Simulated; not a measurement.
## Electronic structure of CH₅MoNOS (SMILES [CH3][Mo]([NH2])(=[O])=[S]) in real space

```csv
atom,x (Å),y (Å),z (Å)
C,-1.3837,-0.6858,-0.1394
Mo,0.3343,0.4607,-0.5311
N,1.5365,0.1846,0.9313
O,0.9344,-0.1327,-1.9740
S,-0.3367,2.4620,-0.6600
H,-1.8485,-0.3561,0.7918
H,-1.0890,-1.7358,-0.0579
H,-2.0954,-0.5723,-0.9597
H,1.6143,0.8102,1.7213
H,2.3337,-0.4348,0.8778
```

Geometry: PBE0-D4/def2-TZVP; core potentials replace the inner electrons of Mo.

Computed with an electronic-structure code, RKS PBE0-D4/def2-TZVPP.

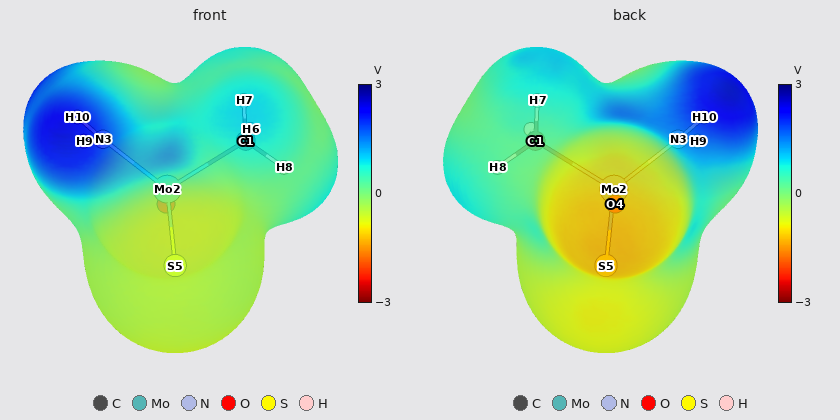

Figure 1. The molecular electrostatic potential painted on the density surface at 0.002 e/bohr³, seen from the front and from behind; the colour scale runs from red (negative) to blue (positive).

Q: Which sites attract a positive test charge, and which a negative one?

A: A positive charge is drawn to the negative regions and a negative charge to the positive ones. The most negative region (about −1.3 V, or −30 kcal/mol for a unit charge) lies over O4, the most positive (about +2.5 V, or +58 kcal/mol for a unit charge) over H9 and H10. O4 is a likely acceptor of a hydrogen bond.

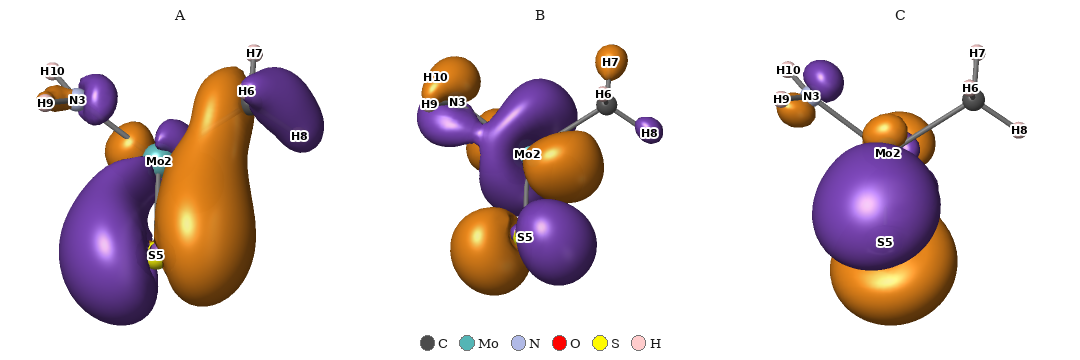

Figure 2. Three frontier orbitals at ±0.1 Å⁻³ᐟ² (orange and purple are the two phases), in no order.

Q: Order the three orbitals by energy and name them.

A: A is the HOMO−1 (−7.94 eV). Its weight (Hirshfeld) is mainly on S5 (about 60 %), Mo2 (about 20 %), C1 (about 10 %) and O4 (about 5 %). C is the HOMO (−7.43 eV). It lies mainly on S5 (about 70 %), O4 (about 15 %) and Mo2 (about 10 %); largely a lone pair of S5. B is the LUMO (−2.54 eV). By Hirshfeld shares it lies mainly on Mo2 (about 55 %), S5 (about 25 %), N3 (about 5 %) and O4 (about 5 %).

Q: What is the HOMO–LUMO gap?

A: 4.89 eV between the orbital energies.

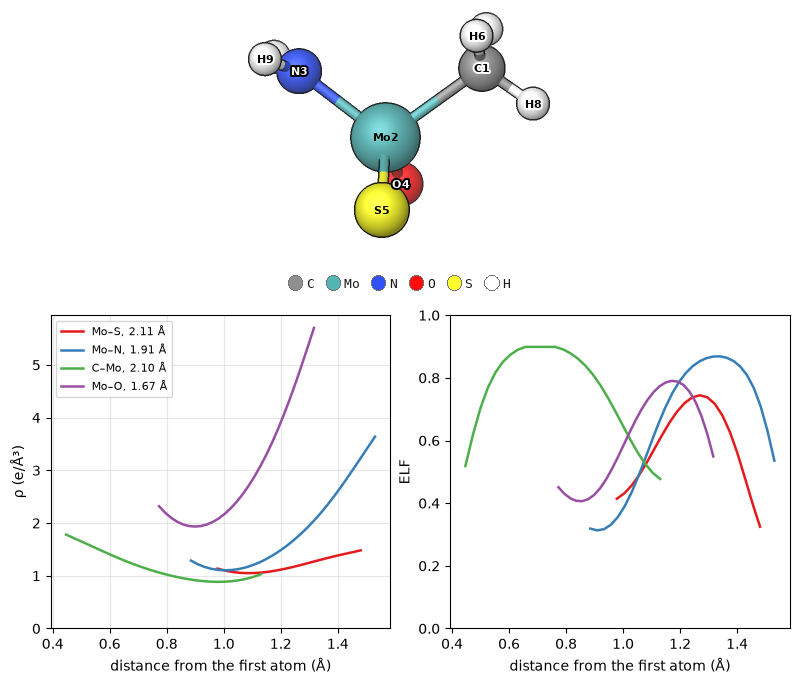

Figure 3. Electron density and electron localisation function along straight lines between neighbouring atoms. The curves leave out the atomic cores. The structure is drawn too.

Q: Compare the contacts.

A: Mo–S (2.11 Å): the density is about 1.1 e/Å³ at the midpoint; the ELF peaks at about 0.75 in the valence shell of S, 0.8 Å from its nucleus, and is about 0.50 at the midpoint.
Mo–N (1.91 Å): the density is about 1.1 e/Å³ at the midpoint; the ELF peaks at about 0.85 in the valence shell of N, 0.6 Å from its nucleus, and is about 0.35 at the midpoint.
C–Mo (2.10 Å): ρ is about 0.91 e/Å³ halfway; the ELF peaks at about 0.90 in the valence shell of C, 0.7 Å from its nucleus, and is about 0.55 at the midpoint.
Mo–O (1.67 Å): ρ at the midpoint is about 2 e/Å³; the ELF peaks at about 0.80 in the valence shell of O, 0.5 Å from its nucleus, and drops to about 0.40 between the two atoms.

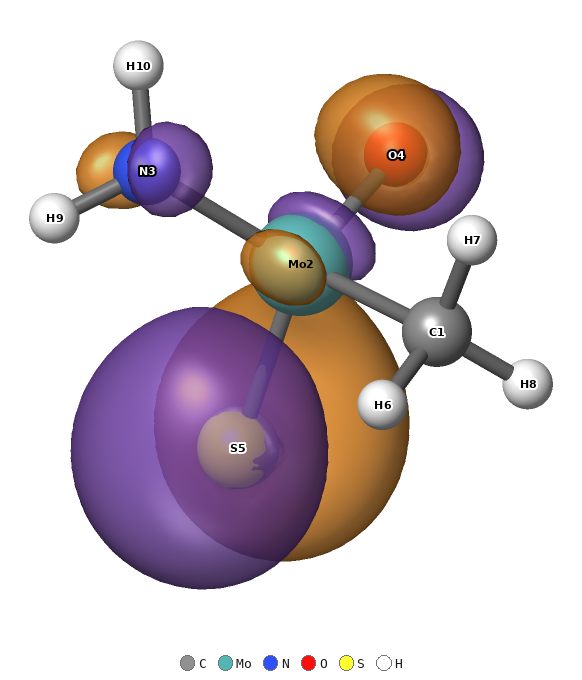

Figure 4. One frontier orbital at ±0.1 Å⁻³ᐟ² (orange and purple are the two phases), seen at an oblique angle.

Q: Which orbital is it: HOMO or LUMO?

A: The HOMO, at −7.43 eV. Its weight (Hirshfeld) is mainly on S5 (about 70 %), O4 (about 15 %) and Mo2 (about 10 %); largely a lone pair of S5.

The PBE0-D4/def2-TZVPP single point behind this (10 atoms in its input) needed 5.5 s of wall time on 2 threads of AMD EPYC 7R13. Command: `dft run in.yaml --threads 2 --pin off --events-out ev --progress --plain --max-ram 22528MiB --backend cpu`. The host was shared with other jobs. The program was a development build.
